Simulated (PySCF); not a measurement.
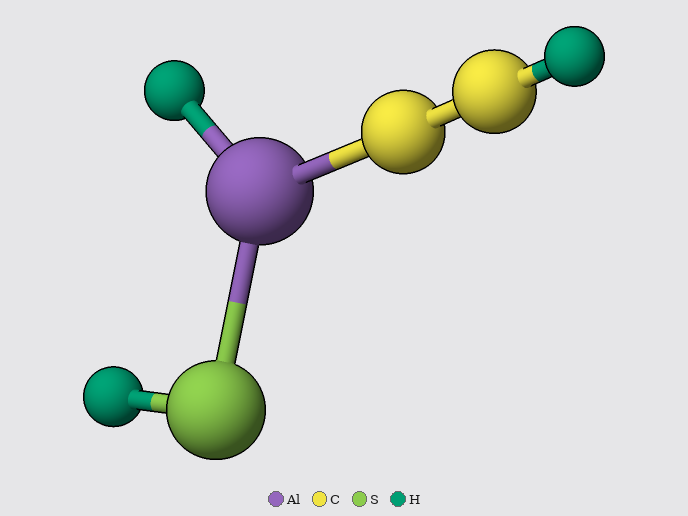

Source: calculation with PySCF.

Rendered structure (ball-and-stick style). Every bond is drawn as one stick, whatever its order.

Describe the molecule.

The molecule is C2H3AlS. This geometry has Cs symmetry. All atoms lie on one plane. Coordination: 1 Al trigonal planar; 2 C linear; 1 S bent.

Timing: the PySCF run behind this (7 atoms in its input) took 3.8 min (wall time) on 2 threads of Intel Xeon 6975P-C. The host was shared, so the time is rough.
